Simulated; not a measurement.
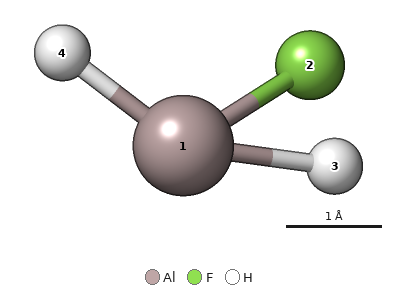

Fig. 1: The starting structure (ball-and-stick view, seen at a tilt; atoms are numbered from 1 in the order of the input). Sticks mark near contacts.

## Molecular dynamics of AlH$_{2}$F (part 1 of 4)

The run: molecular dynamics of AlH$_{2}$F. Method and program: RKS B3LYP-D4/def2-TZVP.

It belongs to a series of runs on one base structure; here: dynamics from the highest image of the converged band. Figures and captions count atoms from 1; the log counts them from 0 in places.

## The input
```yaml
crystal:
  periodic: [false, false, false]
  atoms:
    - { symbol: Al, position_ang: [0.244826, 0.0, -0.468368] }
    - { symbol: F, position_ang: [0.982158, 0.0, 1.335619] }
    - { symbol: H, position_ang: [1.745014, 0.0, 0.430686] }
    - { symbol: H, position_ang: [-1.359898, 0.0, -0.367135] }
basis:
  gaussian: { orbitals: def2-TZVP }
hamiltonian:
  xc: b3lyp
  dispersion: d4
md:
  timestep: 0.5
  n_steps: 200
  ensemble: nve
  temperature: 100.0
  initial_velocities: maxwell_boltzmann
  seed: 8761
```

Machine: 1 thread of Arm Neoverse V2, 24 GiB of memory available, shared host.

Launch command:
```bash
dft run input.yaml --threads 1 --pin off --max-ram 2048MiB --backend cpu --events-out ev --progress --plain --runs-dir out
```

## Log
```
Engine: dft, aarch64-unknown-linux-gnu
Functional definition: B3LYP
  parameter a0 = 0.2
  parameter ax = 0.72
  parameter ac = 0.81
  exchange = (1 - a0 - ax)*slater_x + ax*b88_x + a0*exact_x
  correlation = (1 - ac)*vwn_rpa_c + ac*lyp_c
503 factors; their error is unknown
mean field evaluation 1: about -9344.2024 eV, gradient 3.7e1 eV
mean field evaluation 2: about -9331.2544 eV, gradient 9.7e1 eV
mean field evaluation 4: about -9346.6653 eV, gradient 1.6e0 eV
mean field evaluation 8: about -9346.6730 eV, gradient 1.5e-2 eV
mean field evaluation 16: about -9346.6901 eV, gradient 1.8e-5 eV
mean field -9346.69007666 eV, -343.4845249031 hartree, gradient 1.8e-5 eV, S^2 0.000000; 0 other end points of the search recorded, 0 dependent functions left out
the calculation of the forces begins
reference -9346.69028502 eV, -343.4845325603 hartree; 12, 12 occupied and 68, 68 virtual orbitals, 503 factors
md step     0: t =     0.00 fs  T =   100.0 K  F+E_penalty+E_count = -9346.74196875 eV  E_kin = 0.025852 eV  conserved = -9346.71611675 eV  (27 SCF iters)
these checks for a lower state are left out or cut short: starts, cluster_reference, orbital_swaps, neighbouring_geometries, increment
503 factors; their error is unknown
mean field -9346.69007384 eV, -343.4845247997 hartree, gradient 2.6e-5 eV, S^2 0.000000; 0 other end points of the search recorded, 0 dependent functions left out
the calculation of the forces begins
reference -9346.69028222 eV, -343.4845324574 hartree; 12, 12 occupied and 68, 68 virtual orbitals, 503 factors
md step     1: t =     0.50 fs  T =    99.9 K  F+E_penalty+E_count = -9346.74193011 eV  E_kin = 0.025814 eV  conserved = -9346.71611605 eV  (28 SCF iters)
[... from here on the SCF iterations and repeated set-up lines of each step are left out, up to the last step ...]
md step     2: t =     1.00 fs  T =    99.4 K  F+E_penalty+E_count = -9346.74180389 eV  E_kin = 0.025690 eV  conserved = -9346.71611435 eV  (28 SCF iters)
md step     3: t =     1.50 fs  T =    98.7 K  F+E_penalty+E_count = -9346.74161685 eV  E_kin = 0.025505 eV  conserved = -9346.71611165 eV  (28 SCF iters)
md step     4: t =     2.00 fs  T =    97.9 K  F+E_penalty+E_count = -9346.74141129 eV  E_kin = 0.025303 eV  conserved = -9346.71610809 eV  (29 SCF iters)
md step     5: t =     2.50 fs  T =    97.2 K  F+E_penalty+E_count = -9346.74124294 eV  E_kin = 0.025139 eV  conserved = -9346.71610385 eV  (28 SCF iters)
md step     6: t =     3.00 fs  T =    97.0 K  F+E_penalty+E_count = -9346.74117851 eV  E_kin = 0.025079 eV  conserved = -9346.71609909 eV  (29 SCF iters)
md step     7: t =     3.50 fs  T =    97.5 K  F+E_penalty+E_count = -9346.74129306 eV  E_kin = 0.025199 eV  conserved = -9346.71609391 eV  (29 SCF iters)
md step     8: t =     4.00 fs  T =    98.9 K  F+E_penalty+E_count = -9346.74166821 eV  E_kin = 0.025580 eV  conserved = -9346.71608836 eV  (29 SCF iters)
md step     9: t =     4.50 fs  T =   101.8 K  F+E_penalty+E_count = -9346.74239180 eV  E_kin = 0.026309 eV  conserved = -9346.71608230 eV  (29 SCF iters)
md step    10: t =     5.00 fs  T =   106.3 K  F+E_penalty+E_count = -9346.74355970 eV  E_kin = 0.027484 eV  conserved = -9346.71607546 eV  (29 SCF iters)
md step    11: t =     5.50 fs  T =   113.0 K  F+E_penalty+E_count = -9346.74528048 eV  E_kin = 0.029213 eV  conserved = -9346.71606733 eV  (29 SCF iters)
md step    12: t =     6.00 fs  T =   122.3 K  F+E_penalty+E_count = -9346.74768340 eV  E_kin = 0.031626 eV  conserved = -9346.71605720 eV  (28 SCF iters)
md step    13: t =     6.50 fs  T =   134.9 K  F+E_penalty+E_count = -9346.75092980 eV  E_kin = 0.034886 eV  conserved = -9346.71604413 eV  (28 SCF iters)
md step    14: t =     7.00 fs  T =   151.6 K  F+E_penalty+E_count = -9346.75522816 eV  E_kin = 0.039201 eV  conserved = -9346.71602697 eV  (28 SCF iters)
md step    15: t =     7.50 fs  T =   173.5 K  F+E_penalty+E_count = -9346.76085267 eV  E_kin = 0.044848 eV  conserved = -9346.71600437 eV  (28 SCF iters)
md step    16: t =     8.00 fs  T =   201.9 K  F+E_penalty+E_count = -9346.76816509 eV  E_kin = 0.052190 eV  conserved = -9346.71597480 eV  (28 SCF iters)
md step    17: t =     8.50 fs  T =   238.7 K  F+E_penalty+E_count = -9346.77763964 eV  E_kin = 0.061703 eV  conserved = -9346.71593663 eV  (28 SCF iters)
md step    18: t =     9.00 fs  T =   286.3 K  F+E_penalty+E_count = -9346.78989024 eV  E_kin = 0.074002 eV  conserved = -9346.71588817 eV  (28 SCF iters)
md step    19: t =     9.50 fs  T =   347.6 K  F+E_penalty+E_count = -9346.80569921 eV  E_kin = 0.089871 eV  conserved = -9346.71582783 eV  (26 SCF iters)
md step    20: t =    10.00 fs  T =   426.6 K  F+E_penalty+E_count = -9346.82604524 eV  E_kin = 0.110291 eV  conserved = -9346.71575439 eV  (28 SCF iters)
md step    21: t =    10.50 fs  T =   527.9 K  F+E_penalty+E_count = -9346.85212760 eV  E_kin = 0.136460 eV  conserved = -9346.71566748 eV  (27 SCF iters, 3 dispersion substeps)
md step    22: t =    11.00 fs  T =   656.9 K  F+E_penalty+E_count = -9346.88538013 eV  E_kin = 0.169812 eV  conserved = -9346.71556766 eV  (27 SCF iters, 3 dispersion substeps)
md step    23: t =    11.50 fs  T =   820.1 K  F+E_penalty+E_count = -9346.92746907 eV  E_kin = 0.212011 eV  conserved = -9346.71545759 eV  (28 SCF iters, 3 dispersion substeps)
md step    24: t =    12.00 fs  T =  1024.8 K  F+E_penalty+E_count = -9346.98026226 eV  E_kin = 0.264920 eV  conserved = -9346.71534272 eV  (27 SCF iters, 3 dispersion substeps)
md step    25: t =    12.50 fs  T =  1278.5 K  F+E_penalty+E_count = -9347.04575818 eV  E_kin = 0.330527 eV  conserved = -9346.71523156 eV  (27 SCF iters, 3 dispersion substeps)
md step    26: t =    13.00 fs  T =  1589.2 K  F+E_penalty+E_count = -9347.12596733 eV  E_kin = 0.410831 eV  conserved = -9346.71513655 eV  (27 SCF iters, 3 dispersion substeps)
md step    27: t =    13.50 fs  T =  1963.7 K  F+E_penalty+E_count = -9347.22274135 eV  E_kin = 0.507668 eV  conserved = -9346.71507318 eV  (27 SCF iters, 3 dispersion substeps)
md step    28: t =    14.00 fs  T =  2407.9 K  F+E_penalty+E_count = -9347.33755324 eV  E_kin = 0.622493 eV  conserved = -9346.71505994 eV  (27 SCF iters, 3 dispersion substeps)
md step    29: t =    14.50 fs  T =  2924.8 K  F+E_penalty+E_count = -9347.47123015 eV  E_kin = 0.756114 eV  conserved = -9346.71511566 eV  (28 SCF iters, 3 dispersion substeps)
md step    30: t =    15.00 fs  T =  3513.9 K  F+E_penalty+E_count = -9347.62367416 eV  E_kin = 0.908419 eV  conserved = -9346.71525509 eV  (28 SCF iters, 3 dispersion substeps)
md step    31: t =    15.50 fs  T =  4170.4 K  F+E_penalty+E_count = -9347.79362640 eV  E_kin = 1.078138 eV  conserved = -9346.71548821 eV  (28 SCF iters, 3 dispersion substeps)
md step    32: t =    16.00 fs  T =  4884.4 K  F+E_penalty+E_count = -9347.97851547 eV  E_kin = 1.262705 eV  conserved = -9346.71581068 eV  (28 SCF iters, 3 dispersion substeps)
md step    33: t =    16.50 fs  T =  5640.9 K  F+E_penalty+E_count = -9348.17448584 eV  E_kin = 1.458279 eV  conserved = -9346.71620645 eV  (28 SCF iters, 3 dispersion substeps)
md step    34: t =    17.00 fs  T =  6421.0 K  F+E_penalty+E_count = -9348.37660287 eV  E_kin = 1.659954 eV  conserved = -9346.71664913 eV  (28 SCF iters, 3 dispersion substeps)
md step    35: t =    17.50 fs  T =  7203.0 K  F+E_penalty+E_count = -9348.57921936 eV  E_kin = 1.862116 eV  conserved = -9346.71710343 eV  (28 SCF iters, 3 dispersion substeps)
md step    36: t =    18.00 fs  T =  7964.2 K  F+E_penalty+E_count = -9348.77644925 eV  E_kin = 2.058906 eV  conserved = -9346.71754276 eV  (27 SCF iters, 3 dispersion substeps)
md step    37: t =    18.50 fs  T =  8682.7 K  F+E_penalty+E_count = -9348.96259044 eV  E_kin = 2.244649 eV  conserved = -9346.71794129 eV  (25 SCF iters, 3 dispersion substeps)
md step    38: t =    19.00 fs  T =  9338.6 K  F+E_penalty+E_count = -9349.13250385 eV  E_kin = 2.414223 eV  conserved = -9346.71828094 eV  (24 SCF iters, 5 dispersion substeps)
md step    39: t =    19.50 fs  T =  9915.5 K  F+E_penalty+E_count = -9349.28190606 eV  E_kin = 2.563360 eV  conserved = -9346.71854602 eV  (24 SCF iters, 5 dispersion substeps)
md step    40: t =    20.00 fs  T = 10400.9 K  F+E_penalty+E_count = -9349.40758283 eV  E_kin = 2.688852 eV  conserved = -9346.71873043 eV  (25 SCF iters, 5 dispersion substeps)
md step    41: t =    20.50 fs  T = 10787.0 K  F+E_penalty+E_count = -9349.50748139 eV  E_kin = 2.788647 eV  conserved = -9346.71883460 eV  (25 SCF iters, 5 dispersion substeps)
md step    42: t =    21.00 fs  T = 11070.0 K  F+E_penalty+E_count = -9349.58069393 eV  E_kin = 2.861829 eV  conserved = -9346.71886533 eV  (24 SCF iters, 5 dispersion substeps)
md step    43: t =    21.50 fs  T = 11250.6 K  F+E_penalty+E_count = -9349.62733715 eV  E_kin = 2.908504 eV  conserved = -9346.71883355 eV  (25 SCF iters, 5 dispersion substeps)
md step    44: t =    22.00 fs  T = 11332.1 K  F+E_penalty+E_count = -9349.64833459 eV  E_kin = 2.929582 eV  conserved = -9346.71875240 eV  (25 SCF iters, 5 dispersion substeps)
md step    45: t =    22.50 fs  T = 11320.2 K  F+E_penalty+E_count = -9349.64513273 eV  E_kin = 2.926497 eV  conserved = -9346.71863546 eV  (25 SCF iters, 5 dispersion substeps)
md step    46: t =    23.00 fs  T = 11221.3 K  F+E_penalty+E_count = -9349.61942852 eV  E_kin = 2.900933 eV  conserved = -9346.71849539 eV  (25 SCF iters, 5 dispersion substeps)
md step    47: t =    23.50 fs  T = 11042.1 K  F+E_penalty+E_count = -9349.57293168 eV  E_kin = 2.854592 eV  conserved = -9346.71833984 eV  (25 SCF iters, 5 dispersion substeps)
md step    48: t =    24.00 fs  T = 10789.0 K  F+E_penalty+E_count = -9349.50735148 eV  E_kin = 2.789184 eV  conserved = -9346.71816708 eV  (25 SCF iters, 5 dispersion substeps)
md step    49: t =    24.50 fs  T = 10470.6 K  F+E_penalty+E_count = -9349.42483653 eV  E_kin = 2.706851 eV  conserved = -9346.71798539 eV  (24 SCF iters, 5 dispersion substeps)
md step    50: t =    25.00 fs  T = 10096.9 K  F+E_penalty+E_count = -9349.32804928 eV  E_kin = 2.610240 eV  conserved = -9346.71780951 eV  (24 SCF iters, 5 dispersion substeps)
md step    51: t =    25.50 fs  T =  9678.3 K  F+E_penalty+E_count = -9349.21969109 eV  E_kin = 2.502046 eV  conserved = -9346.71764549 eV  (24 SCF iters, 5 dispersion substeps)
md step    52: t =    26.00 fs  T =  9224.6 K  F+E_penalty+E_count = -9349.10222370 eV  E_kin = 2.384732 eV  conserved = -9346.71749170 eV  (24 SCF iters, 5 dispersion substeps)
md step    53: t =    26.50 fs  T =  8744.2 K  F+E_penalty+E_count = -9348.97788501 eV  E_kin = 2.260540 eV  conserved = -9346.71734481 eV  (25 SCF iters, 5 dispersion substeps)
md step    54: t =    27.00 fs  T =  8245.3 K  F+E_penalty+E_count = -9348.84878123 eV  E_kin = 2.131579 eV  conserved = -9346.71720195 eV  (25 SCF iters, 5 dispersion substeps)
md step    55: t =    27.50 fs  T =  7736.0 K  F+E_penalty+E_count = -9348.71696443 eV  E_kin = 1.999904 eV  conserved = -9346.71706006 eV  (26 SCF iters, 5 dispersion substeps)
md step    56: t =    28.00 fs  T =  7224.1 K  F+E_penalty+E_count = -9348.58449225 eV  E_kin = 1.867575 eV  conserved = -9346.71691687 eV  (27 SCF iters, 5 dispersion substeps)
md step    57: t =    28.50 fs  T =  6717.8 K  F+E_penalty+E_count = -9348.45346781 eV  E_kin = 1.736697 eV  conserved = -9346.71677124 eV  (27 SCF iters, 5 dispersion substeps)
md step    58: t =    29.00 fs  T =  6225.6 K  F+E_penalty+E_count = -9348.32605751 eV  E_kin = 1.609434 eV  conserved = -9346.71662355 eV  (27 SCF iters, 5 dispersion substeps)
md step    59: t =    29.50 fs  T =  5755.9 K  F+E_penalty+E_count = -9348.20448462 eV  E_kin = 1.488009 eV  conserved = -9346.71647545 eV  (24 SCF iters, 5 dispersion substeps)
md step    60: t =    30.00 fs  T =  5317.5 K  F+E_penalty+E_count = -9348.09100186 eV  E_kin = 1.374672 eV  conserved = -9346.71632965 eV  (26 SCF iters, 5 dispersion substeps)
md step    61: t =    30.50 fs  T =  4919.0 K  F+E_penalty+E_count = -9347.98784708 eV  E_kin = 1.271657 eV  conserved = -9346.71619009 eV  (27 SCF iters, 5 dispersion substeps)
md step    62: t =    31.00 fs  T =  4568.8 K  F+E_penalty+E_count = -9347.89718275 eV  E_kin = 1.181122 eV  conserved = -9346.71606089 eV  (27 SCF iters, 5 dispersion substeps)
md step    63: t =    31.50 fs  T =  4274.6 K  F+E_penalty+E_count = -9347.82102875 eV  E_kin = 1.105082 eV  conserved = -9346.71594641 eV  (27 SCF iters, 5 dispersion substeps)
md step    64: t =    32.00 fs  T =  4043.6 K  F+E_penalty+E_count = -9347.76119583 eV  E_kin = 1.045346 eV  conserved = -9346.71585021 eV  (27 SCF iters, 5 dispersion substeps)
md step    65: t =    32.50 fs  T =  3881.5 K  F+E_penalty+E_count = -9347.71922818 eV  E_kin = 1.003454 eV  conserved = -9346.71577466 eV  (27 SCF iters, 5 dispersion substeps)
md step    66: t =    33.00 fs  T =  3793.3 K  F+E_penalty+E_count = -9347.69635423 eV  E_kin = 0.980632 eV  conserved = -9346.71572200 eV  (26 SCF iters, 5 dispersion substeps)
md step    67: t =    33.50 fs  T =  3782.0 K  F+E_penalty+E_count = -9347.69342635 eV  E_kin = 0.977731 eV  conserved = -9346.71569574 eV  (27 SCF iters, 5 dispersion substeps)
md step    68: t =    34.00 fs  T =  3849.2 K  F+E_penalty+E_count = -9347.71080523 eV  E_kin = 0.995103 eV  conserved = -9346.71570270 eV  (27 SCF iters, 5 dispersion substeps)
md step    69: t =    34.50 fs  T =  3993.4 K  F+E_penalty+E_count = -9347.74811955 eV  E_kin = 1.032364 eV  conserved = -9346.71575528 eV  (27 SCF iters, 5 dispersion substeps)
md step    70: t =    35.00 fs  T =  4209.0 K  F+E_penalty+E_count = -9347.80398613 eV  E_kin = 1.088117 eV  conserved = -9346.71586914 eV  (27 SCF iters, 5 dispersion substeps)
md step    71: t =    35.50 fs  T =  4488.9 K  F+E_penalty+E_count = -9347.87651525 eV  E_kin = 1.160458 eV  conserved = -9346.71605717 eV  (27 SCF iters, 5 dispersion substeps)
md step    72: t =    36.00 fs  T =  4827.3 K  F+E_penalty+E_count = -9347.96429716 eV  E_kin = 1.247949 eV  conserved = -9346.71634852 eV  (27 SCF iters, 5 dispersion substeps)
md step    73: t =    36.50 fs  T =  5213.7 K  F+E_penalty+E_count = -9348.06464145 eV  E_kin = 1.347848 eV  conserved = -9346.71679304 eV  (27 SCF iters, 5 dispersion substeps)
md step    74: t =    37.00 fs  T =  5625.3 K  F+E_penalty+E_count = -9348.17168825 eV  E_kin = 1.454251 eV  conserved = -9346.71743716 eV  (26 SCF iters, 5 dispersion substeps)
md step    75: t =    37.50 fs  T =  6025.8 K  F+E_penalty+E_count = -9348.27608511 eV  E_kin = 1.557786 eV  conserved = -9346.71829961 eV  (27 SCF iters, 5 dispersion substeps)
md step    76: t =    38.00 fs  T =  6367.7 K  F+E_penalty+E_count = -9348.36552937 eV  E_kin = 1.646179 eV  conserved = -9346.71935061 eV  (27 SCF iters, 5 dispersion substeps)
md step    77: t =    38.50 fs  T =  6596.4 K  F+E_penalty+E_count = -9348.42578534 eV  E_kin = 1.705307 eV  conserved = -9346.72047862 eV  (25 SCF iters, 5 dispersion substeps)
md step    78: t =    39.00 fs  T =  6657.6 K  F+E_penalty+E_count = -9348.44256869 eV  E_kin = 1.721131 eV  conserved = -9346.72143794 eV  (27 SCF iters, 5 dispersion substeps)
md step    79: t =    39.50 fs  T =  6512.1 K  F+E_penalty+E_count = -9348.40533389 eV  E_kin = 1.683516 eV  conserved = -9346.72181819 eV  (27 SCF iters, 5 dispersion substeps)
md step    80: t =    40.00 fs  T =  6158.8 K  F+E_penalty+E_count = -9348.31330323 eV  E_kin = 1.592177 eV  conserved = -9346.72112634 eV  (26 SCF iters, 5 dispersion substeps)
md step    81: t =    40.50 fs  T =  5659.7 K  F+E_penalty+E_count = -9348.18222079 eV  E_kin = 1.463133 eV  conserved = -9346.71908758 eV  (27 SCF iters, 5 dispersion substeps)
md step    82: t =    41.00 fs  T =  5149.0 K  F+E_penalty+E_count = -9348.04723729 eV  E_kin = 1.331116 eV  conserved = -9346.71612092 eV  (27 SCF iters, 5 dispersion substeps)
md step    83: t =    41.50 fs  T =  4804.0 K  F+E_penalty+E_count = -9347.95545139 eV  E_kin = 1.241921 eV  conserved = -9346.71353086 eV  (26 SCF iters, 5 dispersion substeps)
md step    84: t =    42.00 fs  T =  4771.2 K  F+E_penalty+E_count = -9347.94629600 eV  E_kin = 1.233454 eV  conserved = -9346.71284203 eV  (27 SCF iters, 5 dispersion substeps)
md step    85: t =    42.50 fs  T =  5087.6 K  F+E_penalty+E_count = -9348.02980138 eV  E_kin = 1.315247 eV  conserved = -9346.71455462 eV  (27 SCF iters, 5 dispersion substeps)
md step    86: t =    43.00 fs  T =  5655.8 K  F+E_penalty+E_count = -9348.17978318 eV  E_kin = 1.462127 eV  conserved = -9346.71765625 eV  (26 SCF iters, 5 dispersion substeps)
md step    87: t =    43.50 fs  T =  6296.6 K  F+E_penalty+E_count = -9348.34830769 eV  E_kin = 1.627788 eV  conserved = -9346.72051986 eV  (26 SCF iters, 5 dispersion substeps)
md step    88: t =    44.00 fs  T =  6835.6 K  F+E_penalty+E_count = -9348.48923794 eV  E_kin = 1.767135 eV  conserved = -9346.72210311 eV  (25 SCF iters, 5 dispersion substeps)
md step    89: t =    44.50 fs  T =  7163.5 K  F+E_penalty+E_count = -9348.57420131 eV  E_kin = 1.851899 eV  conserved = -9346.72230254 eV  (26 SCF iters, 5 dispersion substeps)
md step    90: t =    45.00 fs  T =  7247.9 K  F+E_penalty+E_count = -9348.59529426 eV  E_kin = 1.873728 eV  conserved = -9346.72156652 eV  (26 SCF iters, 5 dispersion substeps)
md step    91: t =    45.50 fs  T =  7113.2 K  F+E_penalty+E_count = -9348.55933277 eV  E_kin = 1.838914 eV  conserved = -9346.72041896 eV  (27 SCF iters, 5 dispersion substeps)
md step    92: t =    46.00 fs  T =  6812.1 K  F+E_penalty+E_count = -9348.48028695 eV  E_kin = 1.761056 eV  conserved = -9346.71923064 eV  (27 SCF iters, 5 dispersion substeps)
md step    93: t =    46.50 fs  T =  6403.2 K  F+E_penalty+E_count = -9348.37354740 eV  E_kin = 1.655355 eV  conserved = -9346.71819230 eV  (27 SCF iters, 5 dispersion substeps)
md step    94: t =    47.00 fs  T =  5940.4 K  F+E_penalty+E_count = -9348.25308999 eV  E_kin = 1.535715 eV  conserved = -9346.71737519 eV  (27 SCF iters, 5 dispersion substeps)
md step    95: t =    47.50 fs  T =  5469.6 K  F+E_penalty+E_count = -9348.13078586 eV  E_kin = 1.413998 eV  conserved = -9346.71678809 eV  (26 SCF iters, 5 dispersion substeps)
md step    96: t =    48.00 fs  T =  5023.0 K  F+E_penalty+E_count = -9348.01493146 eV  E_kin = 1.298539 eV  conserved = -9346.71639215 eV  (25 SCF iters, 5 dispersion substeps)
md step    97: t =    48.50 fs  T =  4614.1 K  F+E_penalty+E_count = -9347.90898514 eV  E_kin = 1.192846 eV  conserved = -9346.71613899 eV  (26 SCF iters, 5 dispersion substeps)
md step    98: t =    49.00 fs  T =  4254.4 K  F+E_penalty+E_count = -9347.81586998 eV  E_kin = 1.099858 eV  conserved = -9346.71601210 eV  (26 SCF iters, 5 dispersion substeps)
md step    99: t =    49.50 fs  T =  3953.4 K  F+E_penalty+E_count = -9347.73803224 eV  E_kin = 1.022036 eV  conserved = -9346.71599605 eV  (26 SCF iters, 5 dispersion substeps)
md step   100: t =    50.00 fs  T =  3713.2 K  F+E_penalty+E_count = -9347.67599645 eV  E_kin = 0.959930 eV  conserved = -9346.71606602 eV  (26 SCF iters, 5 dispersion substeps)
md step   101: t =    50.50 fs  T =  3530.3 K  F+E_penalty+E_count = -9347.62884080 eV  E_kin = 0.912641 eV  conserved = -9346.71619980 eV  (26 SCF iters, 5 dispersion substeps)
md step   102: t =    51.00 fs  T =  3397.7 K  F+E_penalty+E_count = -9347.59474769 eV  E_kin = 0.878376 eV  conserved = -9346.71637136 eV  (27 SCF iters, 5 dispersion substeps)
md step   103: t =    51.50 fs  T =  3307.0 K  F+E_penalty+E_count = -9347.57147756 eV  E_kin = 0.854934 eV  conserved = -9346.71654330 eV  (26 SCF iters, 5 dispersion substeps)
md step   104: t =    52.00 fs  T =  3250.5 K  F+E_penalty+E_count = -9347.55697157 eV  E_kin = 0.840310 eV  conserved = -9346.71666173 eV  (27 SCF iters, 5 dispersion substeps)
md step   105: t =    52.50 fs  T =  3224.2 K  F+E_penalty+E_count = -9347.55017699 eV  E_kin = 0.833519 eV  conserved = -9346.71665809 eV  (27 SCF iters, 5 dispersion substeps)
```

Run time: the B3LYP-D4/def2-TZVP dynamics run behind this (4 atoms in its input) took 3.1 min on one thread of Arm Neoverse V2. The machine was shared, so the time is rough. The program was a development build.
